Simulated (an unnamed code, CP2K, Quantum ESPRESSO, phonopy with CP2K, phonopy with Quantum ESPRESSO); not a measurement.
# KBe3 (Fm-3m): zone-centre modes from displaced atoms

Aim: the zone-centre modes of KBe3 (Fm-3m) from the forces on displaced atoms, in more than one program.

Program: the unnamed code. Level of theory: DFT PBE, scalar-relativistic, plane waves, PAW (first level). Results are calculated unless marked as measured.

The structure was built from a prototype and need not be the compound's stable phase.

**1. The starting structure**

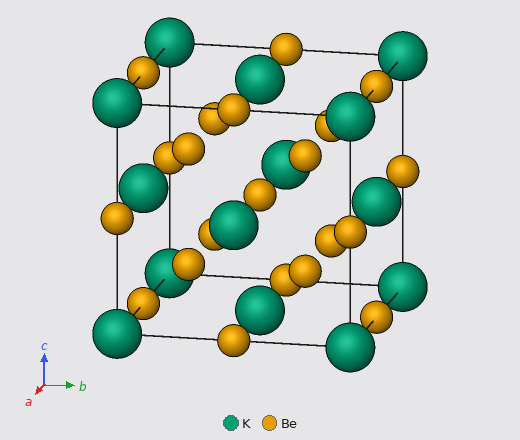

The cell as given, slightly off an axis (potassium teal, beryllium orange). This picture shows the conventional cell, with its axes. Some periodic images of atoms are drawn too.

**2. A probe with smearing**

A cheap run with smearing and empty bands tells whether the crystal has a gap, which sets the smearing width and the k meshes later on.

File input.yaml:

```yaml
crystal:
  lattice:
    - [-3.5851238, 0.0, 3.5851238]
    - [0.0, 3.5851238, 3.5851238]
    - [-3.5851238, 3.5851238, 0.0]
  atoms:
    - { symbol: K, position: [0.0, 0.0, 0.0] }
    - { symbol: Be, position: [0.5, 0.5, 0.5] }
    - { symbol: Be, position: [0.75, 0.75, 0.75] }
    - { symbol: Be, position: [0.25, 0.25, 0.25] }
kpoints:
  mp_grid: { grid: [4, 4, 4] }
hamiltonian:
  xc: pbe
scf:
  occupations: { method: gaussian, width: 0.1 }
output:
  forces: true
  stress: true
  eigenvalues: true
```

Started as:

```
$ dft run input.yaml --threads 2 --pin off --max-ram 5120MiB --backend cpu --events-out ev --progress --plain --runs-dir out
```

Numbers of over 12 decimals in the logs are rounded to 6 here.

What it wrote:

```text
Engine: dft, aarch64-unknown-linux-gnu
Pseudopotentials: kind: paw
Pseudopotential: K, paw, valence charge 9, recommended cutoff 420 eV (normal), K.paw
Pseudopotential: Be, paw, valence charge 2, recommended cutoff 420 eV (normal), Be.paw
Functional definition: PBE
  parameter kappa = 0.804
  parameter beta = 0.066725
  exchange = pbe_x(kappa = kappa, mu = beta*pi^2/3)
  correlation = pbe_c(beta = beta)
Crystal: 4 atoms, lattice volume = 92.160 Å³
Basis set: ecut = 420 eV, 1807 PW (Γ), exchange–correlation on 72×72×72 points (8 copies of the dense FFT grid, shifted against one another)
Bands: 12, of which v1, the nominal top of the filled ones, is band 8 counted from 1 (7 counted from 0)
Symmetry: 48 space group operations
Space group: Fm-3m (ITA 225), of the structure as read, at distance tolerance 4.5e-5 Å
k-points: 8 of 64
Non-local potential: K, projectors of the file, l = 0: 3, l = 1: 2, l = 2: 2
[...]
E_smearing   = -0.007629  (= −TS)
  E_closure    = -0.000000  (closes the sum)
  Σ components = -1809.889914   (vs F -1809.889914, Δ=0.00e0)
--- Forces (eV/Å), atoms counted from 1 ---
  atom   1  K      0.00000000     0.00000000    -0.00000000
  atom   2  Be    -0.00000000    -0.00000000    -0.00000000
  atom   3  Be    -0.00000000     0.00000000     0.00000000
  atom   4  Be    -0.00000000     0.00000000     0.00000000
  max |Σ_I F_I| component: 2.78e-17 eV/Å
--- Stress (GPa, compression-positive) ---
       -6.758889      -0.000000      -0.000000
        0.000000      -6.758889      -0.000000
       -0.000000       0.000000      -6.758889
  P = ⅓ Tr σ = -6.7589 GPa (-67.589 kbar)
--- Band table (eV; the first three rows and the last of 8) ---
  k-point 0: bands = [... 4 lower, -2.6850, 3.4256, 3.4256, 3.4256, 3.8023, 4.5957, 4.5957, 4.5957]
  k-point 1: bands = [... 4 lower, -2.1550, 1.3149, 3.1818, 3.1818, 3.7955, 4.6861, 4.6861, 5.5780]
  k-point 2: bands = [... 4 lower, -0.8541, -0.5824, 2.9317, 2.9317, 3.6269, 4.9094, 4.9094, 5.4040]
  k-point 7: bands = [... 4 lower, 0.0024, 0.3188, 0.3188, 1.5698, 4.4830, 4.4830, 6.5079, 7.0773]
[key lines of the parts left out:]
SCF converged after 6 iterations
Free energy (F): -1809.889914 eV
Fermi energy:    2.695805 eV
```

Run time: 0.47 s. Hardware: 2 threads of Arm Neoverse V2, shared host; peak memory 0.29 GiB; 0.81 s of CPU time.

Worked out from the results:

```yaml
pressure: -6.759 GPa
volume_per_atom: 23.04 Å³
gap_on_the_k_mesh: 0 eV
```

No gap opens on this mesh, so smearing is kept; the start stands at -6.8 GPa.

**3. Relaxation**

Harmonic phonons need atoms free of forces, and the cell at zero pressure is wanted, so the reference level first brings cell and atoms to rest.

input.yaml: that of step 2 with these lines changed.

```diff
@@ -11,3 +11,3 @@
 kpoints:
-  mp_grid: { grid: [4, 4, 4] }
+  mp_grid: { grid: [8, 8, 8] }
 hamiltonian:
@@ -20 +20,6 @@
   eigenvalues: true
+relax:
+  adjacent_minimum: "off"
+  f_tol: 0.005
+  max_steps: 80
+  cell: { stress_tol: 0.05 }
```

What it wrote:

```text
[...]
Crystal: 4 atoms, lattice volume = 92.160 Å³
Basis set: ecut = 420 eV, 1807 PW (Γ), exchange–correlation on 72×72×72 points (8 copies of the dense FFT grid, shifted against one another)
Bands: 12, of which v1, the nominal top of the filled ones, is band 8 counted from 1 (7 counted from 0)
Symmetry: 48 space group operations
[...]
k-points: 29 of 512
[...]
SCF iter   1: F=—  HF=-1809.917253 eV  |F-HF|=—  |Δ(HF+E_count)|=         —  Δρ=1.70e-3  dr2=6.44e-3  ethr=1.77e-3  ⟨swp⟩=5.6  Hψ=2118  notcnv=0
[...]
SCF iter   6: F=-1809.914415 eV  HF=-1809.914415 eV  |F-HF|=1.34e-10  |Δ(HF+E_count)|=   1.29e-7  Δρ=3.37e-6  dr2=1.38e-8  ethr=6.67e-10  ⟨swp⟩=5.8  Hψ=1622  notcnv=0
SCF 1 converged in 6 iterations: F = -1809.914415 eV  dr2 = 1.38e-8
[...]
relax step   1: F+E_penalty+E_count = -1809.91441506 eV  Δ(F+E_penalty+E_count) = +0.000e0 eV  max|allowed force component| = 2.082e-17 eV/Å  Δτ_max = 0.0000 Å  P = -6.518 GPa  Ω = 92.160 Å³  (6 SCF iters, dr2 threshold 1.00e-7 eV, accepted)
[...]
relax step   2: F+E_penalty+E_count = -1810.38582363 eV  Δ(F+E_penalty+E_count) = -4.714e-1 eV  max|allowed force component| = 3.701e-17 eV/Å  Δτ_max = 0.0000 Å  P = -4.883 GPa  Ω = 79.328 Å³  energy of the carried Pulay correction = +9.443e-4 eV  (5 SCF iters, dr2 threshold 4.00e-7 eV, accepted)
[...]
relax step   4: F+E_penalty+E_count = -1810.61373803 eV  Δ(F+E_penalty+E_count) = -2.548e-3 eV  max|allowed force component| = 2.573e-17 eV/Å  Δτ_max = 0.0000 Å  P = +0.238 GPa  Ω = 66.139 Å³  energy of the carried Pulay correction = +2.075e-3 eV  (4 SCF iters, dr2 threshold 4.00e-7 eV, accepted)
[...]
relax step   6: F+E_penalty+E_count = -1810.61318371 eV  Δ(F+E_penalty+E_count) = +8.077e-4 eV  max|allowed force component| = 1.764e-17 eV/Å  Δτ_max = 0.0000 Å  P = -0.009 GPa  Ω = 66.519 Å³  stress off target by 8.65e-3 GPa  SCF on the basis re-selected at this cell (its energy is not comparable with the rows above)  (5 SCF iters)
basis re-selected at this cell: Δ(F+E_penalty+E_count) = +8.077e-4 eV, ΔP = -0.015 GPa vs the last step (what re-selecting the basis moved, of the pressure what is left beyond the Pulay correction that the steps carried, after the strain that the cell walked since its last selection, with what the two solves' SCF thresholds leave and, on support functions, any second-order correction that the steps lacked; it is no measure of the basis error at this ecutwfc). The dense FFT grid was sized anew with the basis: this SCF ran on 32×32×32 points, the steps before it on 36×36×36, so part of this shift can come from that change (see relax.cell in the input reference). [rest of the remark cut]
SCF converged after 5 iterations
Free energy (F): -1810.613184 eV
[...]
Internal energy: -1810.598719 eV  (E = F + TS)
E sigma→0 (E₀):  -1810.605951 eV
Entropy (-TS):   -0.014465 eV (-3.616 meV/atom)
Fermi energy:    4.641386 eV
[...]
--- Stress (GPa, compression-positive) ---
       -0.008651      -0.000000       0.000000
       -0.000000      -0.008651       0.000000
        0.000000       0.000000      -0.008651
  P = ⅓ Tr σ = -0.0087 GPa (-0.087 kbar)
--- Band table (eV; the first three rows and the last of 29) ---
  k-point 0: bands = [... 4 lower, -1.4186, 5.2701, 5.2701, 5.2701, 7.0608, 7.0608, 7.0608, 7.5132]
  k-point 1: bands = [... 4 lower, -1.2293, 4.5107, 5.2381, 5.2381, 6.9553, 6.9553, 7.1198, 8.1918]
  k-point 2: bands = [... 4 lower, -0.6966, 3.3154, 5.0636, 5.0636, 7.0144, 7.0205, 7.0205, 9.1805]
  k-point 28: bands = [... 4 lower, 1.7840, 2.4581, 2.4581, 3.3158, 7.0054, 7.0054, 9.9890, 10.1409]
--- Relaxed structure (5 steps of the walk, 5 accepted, 1 SCFs on fresh bases) ---
  F+E_penalty+E_count = -1810.61318371 eV   max|allowed force component| = 1.764e-17 eV/Å   (the final SCF, on the basis selected at the relaxed cell)
  cell:  # Å, volume = 66.5193 Å³
    - [-3.215924, 0, 3.215924]
    - [0, 3.215924, 3.215924]
    - [-3.215924, 3.215924, 0]
  atoms:
    - { symbol: K, position: [0, 0, 0] }
    - { symbol: Be, position: [0.5, 0.5, 0.5] }
    - { symbol: Be, position: [0.750000, 0.750000, 0.750000] }
    - { symbol: Be, position: [0.25, 0.25, 0.25] }
```

Elapsed: 5.8 s, on 2 threads; peak memory 0.36 GiB.

Step by step:

| step | energy less that of the first step (eV) | largest force component (eV/Å) | pressure (GPa) | volume (Å³) |
| --- | --- | --- | --- | --- |
| 1 | 0.0000 | 0.0000 | -6.52 | 92.16 |
| 2 | -0.4714 | 0.0000 | -4.88 | 79.33 |
| 3 | -0.6968 | 0.0000 | -0.70 | 67.75 |
| 4 | -0.6993 | 0.0000 | 0.24 | 66.14 |
| 5 | -0.6996 | 0.0000 | 0.01 | 66.52 |
| 6* | -0.6988 | 0.0000 | -0.01 | 66.52 |

Relaxation steps marked * repeat the geometry before them on a plane-wave basis chosen anew for their cell, so energy and pressure can jump there.

The run keeps the 48 symmetry operations that it works with, so distortions that break them were not tested.

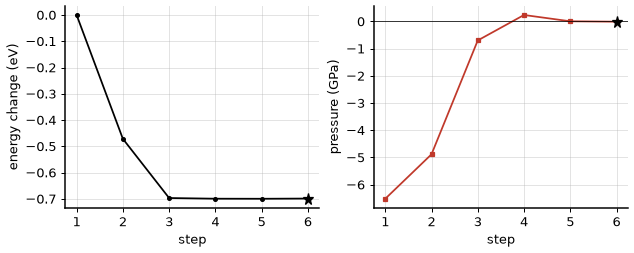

Energy and pressure along the relaxation. Stars mark steps on a basis chosen anew.

| conventional cell, symmetrised | before | after | change |
| --- | --- | --- | --- |
| a (Å) | 7.170 | 6.432 | -10.3 % |
| b (Å) | 7.170 | 6.432 | -10.3 % |
| c (Å) | 7.170 | 6.432 | -10.3 % |
| volume (Å³/atom) | 23.04 | 16.63 | -27.8 % |

The relaxed structure:

```xyz
4
Lattice="-3.2159 0.0000 3.2159 0.0000 3.2159 3.2159 -3.2159 3.2159 0.0000" Properties=species:S:1:pos:R:3 pbc="T T T"
K     0.0000    0.0000    0.0000
Be   -3.2159    3.2159    3.2159
Be   -4.8239    4.8239    4.8239
Be   -1.6080    1.6080    1.6080
```

Numbers from this step:

| Property | Result |
| --- | --- |
| pressure | -0.008651 GPa |
| volume per atom | 16.63 Å³ |

**4. Relaxation**

The relaxed cell has no gap, so the search is taken up again with smearing on a denser mesh.

input.yaml, the sections that differ from step 3:

```yaml
crystal:
  lattice:
    - [-3.2159243922, 0.0, 3.2159243922]
    - [0.0, 3.2159243922, 3.2159243922]
    - [-3.2159243922, 3.2159243922, 0.0]
  atoms:
    - { symbol: K, position: [0.0, 0.0, 0.0] }
    - { symbol: Be, position: [0.5, 0.5, 0.5] }
    - { symbol: Be, position: [0.75, 0.75, 0.75] }
    - { symbol: Be, position: [0.25, 0.25, 0.25] }
kpoints:
  mp_grid: { grid: [10, 10, 10] }
output:
  forces: true
  stress: true
  eigenvalues: true
  write_density: true
  write_potential: true
  elf: true
  volumetric_format: npy
# hamiltonian, scf, relax: as in step 3
```

What it wrote:

```text
[...]
Crystal: 4 atoms, lattice volume = 66.519 Å³
Basis set: ecut = 420 eV, 1291 PW (Γ), exchange–correlation on 64×64×64 points (8 copies of the dense FFT grid, shifted against one another)
Bands: 12, of which v1, the nominal top of the filled ones, is band 8 counted from 1 (7 counted from 0)
Symmetry: 48 space group operations
[...]
k-points: 47 of 1000
[...]
SCF iter   1: F=—  HF=-1810.618506 eV  |F-HF|=—  |Δ(HF+E_count)|=         —  Δρ=1.66e-3  dr2=2.49e-3  ethr=1.77e-3  ⟨swp⟩=6.1  Hψ=3529  notcnv=0
[...]
SCF iter   6: F=-1810.616335 eV  HF=-1810.616335 eV  |F-HF|=2.62e-9  |Δ(HF+E_count)|=   7.71e-9  Δρ=1.96e-6  dr2=3.83e-9  ethr=4.04e-10  ⟨swp⟩=5.5  Hψ=3058  notcnv=0
SCF 1 converged in 6 iterations: F = -1810.616335 eV  dr2 = 3.83e-9
[...]
relax step   1: F+E_penalty+E_count = -1810.61633531 eV  Δ(F+E_penalty+E_count) = +0.000e0 eV  max|allowed force component| = 1.156e-17 eV/Å  Δτ_max = 0.0000 Å  P = +0.006 GPa  Ω = 66.519 Å³  (6 SCF iters, dr2 threshold 1.00e-7 eV, accepted)
[...]
eigensolver tolerance schedule: the retry pair's looser diagonalisation over-reported the residual by 33610.10 of it (diagonalisation noise at an unbounded share of the residual, at the tolerance the schedule requests for it); recorded, not acted on — ethr = c·dr2/N_el stays at c = 1.0e-1
[...]
SCF 2 converged in 5 iterations: F = -1810.616335 eV  dr2 = 1.55e-11
relax step   2: F+E_penalty+E_count = -1810.61633531 eV  Δ(F+E_penalty+E_count) = -1.260e-9 eV  max|allowed force component| = 1.619e-17 eV/Å  Δτ_max = 0.0000 Å  P = +0.006 GPa  Ω = 66.519 Å³  stress off target by 6.20e-3 GPa  SCF on the basis re-selected at this cell (its energy is not comparable with the rows above)  (5 SCF iters)
basis re-selected at this cell: Δ(F+E_penalty+E_count) = -1.260e-9 eV, ΔP = +0.000 GPa vs the last step (what re-selecting the basis moved, of the pressure what is left beyond the Pulay correction that the steps carried, after the strain that the cell walked since its last selection, with what the two solves' SCF thresholds leave and, on support functions, any second-order correction that the steps lacked; it is no m [...]
SCF converged after 5 iterations
Free energy (F): -1810.616335 eV
[...]
Internal energy: -1810.600888 eV  (E = F + TS)
E sigma→0 (E₀):  -1810.608612 eV
Entropy (-TS):   -0.015447 eV (-3.862 meV/atom)
Fermi energy:    4.647447 eV
[...]
--- Stress (GPa, compression-positive) ---
        0.006195       0.000000       0.000000
        0.000000       0.006195      -0.000000
       -0.000000      -0.000000       0.006195
  P = ⅓ Tr σ = 0.0062 GPa (0.062 kbar)
--- Band table (eV; the first three rows and the last of 47) ---
  k-point 0: bands = [... 4 lower, -1.4190, 5.2713, 5.2713, 5.2713, 7.0582, 7.0582, 7.0582, 7.5151]
  k-point 1: bands = [... 4 lower, -1.2972, 4.7348, 5.2534, 5.2534, 6.9786, 6.9786, 7.1296, 7.9673]
  k-point 2: bands = [... 4 lower, -0.9467, 3.7967, 5.1532, 5.1532, 6.9467, 6.9467, 7.0544, 8.8862]
  k-point 46: bands = [... 4 lower, 1.7180, 2.3065, 2.6533, 3.4245, 6.3228, 7.7146, 9.6604, 9.9534]
--- Relaxed structure (1 steps of the walk, 1 accepted, 1 SCFs on fresh bases) ---
[...]
cell:  # Å, volume = 66.5193 Å³
    - [-3.2159243922, 0.0, 3.2159243922]
    - [0.0, 3.2159243922, 3.2159243922]
    - [-3.2159243922, 3.2159243922, 0.0]
  atoms:
    - { symbol: K, position: [0.0, 0.0, 0.0] }
    - { symbol: Be, position: [0.500000, 0.500000, 0.500000] }
    - { symbol: Be, position: [0.750000, 0.750000, 0.750000] }
    - { symbol: Be, position: [0.250000, 0.250000, 0.250000] }
```

Wall time 2.5 s (2 threads); peak memory 0.35 GiB.

Little changed from the start: no atom moved by 0.005 Å and no cell edge by 0.1 %.

Worked out from the results:

```
pressure : 0.006195 GPa
```

**5. Tight relaxation**

Linear response wants forces and stress near zero, so the relaxation is tightened. Mesh or smearing change with it, which can move the cell a little.

input.yaml, the sections that differ from step 4:

```yaml
scf:
  occupations: { method: methfessel_paxton, width: 0.15 }
output:
  forces: true
  stress: true
  eigenvalues: true
relax:
  adjacent_minimum: "off"
  f_tol: 0.001
  max_steps: 60
  cell: { stress_tol: 0.01 }
# crystal, kpoints, hamiltonian: as in step 4
```

What it wrote:

```text
[...]
Crystal: 4 atoms, lattice volume = 66.519 Å³
Basis set: ecut = 420 eV, 1291 PW (Γ), exchange–correlation on 64×64×64 points (8 copies of the dense FFT grid, shifted against one another)
Bands: 12, of which v1, the nominal top of the filled ones, is band 8 counted from 1 (7 counted from 0)
Symmetry: 48 space group operations
[...]
k-points: 47 of 1000
[...]
SCF iter   1: F=—  HF=-1810.611628 eV  |F-HF|=—  |Δ(HF+E_count)|=         —  Δρ=1.67e-3  dr2=2.52e-3  ethr=1.77e-3  ⟨swp⟩=5.8  Hψ=3469  notcnv=0
[...]
SCF iter   5: F=-1810.609443 eV  HF=-1810.609443 eV  |F-HF|=6.01e-9  |Δ(HF+E_count)|=   2.28e-6  S|Δr|=    0.00e0  Δρ=8.54e-6  dr2=5.86e-8  ethr=6.67e-10  ⟨swp⟩=3.3  Hψ=2210  notcnv=0
SCF 1 converged in 5 iterations: F = -1810.609443 eV  dr2 = 5.86e-8
[...]
relax step   1: F+E_penalty+E_count = -1810.60944258 eV  Δ(F+E_penalty+E_count) = +0.000e0 eV  max|allowed force component| = 1.041e-17 eV/Å  Δτ_max = 0.0000 Å  P = +0.018 GPa  Ω = 66.519 Å³  (5 SCF iters, dr2 threshold 1.00e-7 eV, accepted)
[...]
relax step   2: F+E_penalty+E_count = -1810.60943985 eV  Δ(F+E_penalty+E_count) = +2.734e-6 eV  max|allowed force component| = 3.296e-17 eV/Å  Δτ_max = 0.0000 Å  P = -0.009 GPa  Ω = 66.565 Å³  energy of the carried Pulay correction = -4.166e-6 eV  (4 SCF iters, dr2 threshold 8.44e-10 eV, accepted)
[...]
relax step   3: F+E_penalty+E_count = -1810.60944944 eV  Δ(F+E_penalty+E_count) = -9.598e-6 eV  max|allowed force component| = 2.544e-17 eV/Å  Δτ_max = 0.0000 Å  P = -0.009 GPa  Ω = 66.565 Å³  stress off target by 8.77e-3 GPa  SCF on the basis re-selected at this cell (its energy is not comparable with the rows above)  (6 SCF iters)
[...]
SCF converged after 6 iterations
Stability not checked: this state was not tested for a lower state beside it, because cold or Methfessel-Paxton smearing, or corrected tetrahedra, fill the levels in a way that the test cannot read (fill_not_monotonic; see scf.lower_state_search)
Free energy (F): -1810.609449 eV
[...]
Internal energy: -1810.606459 eV  (E = F + TS)
E sigma→0 (E₀):  -1810.608702 eV
Entropy (-TS):   -0.002991 eV (-0.748 meV/atom)
Fermi energy:    4.640650 eV
[...]
--- Stress (GPa, compression-positive) ---
       -0.008772      -0.000000       0.000000
       -0.000000      -0.008772       0.000000
        0.000000       0.000000      -0.008772
  P = ⅓ Tr σ = -0.0088 GPa (-0.088 kbar)
--- Band table (eV; the first three rows and the last of 47) ---
  k-point 0: bands = [... 4 lower, -1.4224, 5.2668, 5.2668, 5.2668, 7.0524, 7.0524, 7.0524, 7.5059]
  k-point 1: bands = [... 4 lower, -1.3006, 4.7301, 5.2489, 5.2489, 6.9730, 6.9730, 7.1230, 7.9589]
  k-point 2: bands = [... 4 lower, -0.9504, 3.7918, 5.1487, 5.1487, 6.9412, 6.9412, 7.0470, 8.8776]
  k-point 46: bands = [... 4 lower, 1.7138, 2.3010, 2.6480, 3.4201, 6.3170, 7.7084, 9.6524, 9.9465]
--- Relaxed structure (2 steps of the walk, 2 accepted, 1 SCFs on fresh bases) ---
[...]
cell:  # Å, volume = 66.5654 Å³
    - [-3.216667, 0, 3.216667]
    - [0, 3.216667, 3.216667]
    - [-3.216667, 3.216667, 0]
  atoms:
    - { symbol: K, position: [0, 0, 0] }
    - { symbol: Be, position: [0.5, 0.5, 0.5] }
    - { symbol: Be, position: [0.75, 0.75, 0.75] }
    - { symbol: Be, position: [0.25, 0.25, 0.25] }
```

Elapsed: 3.1 s, on 2 threads; peak memory 0.34 GiB.

Little changed from the start: no atom moved by 0.005 Å and no cell edge by 0.1 %.

Worked out from the results:

```yaml
pressure: -0.008772 GPa
volume_per_atom: 16.64 Å³
```

The pressure is down to 0.009 GPa, small enough for phonons.

[end of part 1 of 3]

[Host names and launcher messages were left out of these logs when they were recorded.]

[Logs are printed without paths, hosts, clocks, repeated set-up lines and the standing remarks that a program may print on its own settings, such as how far it seeks lower states.]

[Hosts, paths, dates, database ids (printed as entryN), source tags and the programs' standing remarks are cut or masked in the printed files.]

[This study's Quantum ESPRESSO runs used version 7.5.]
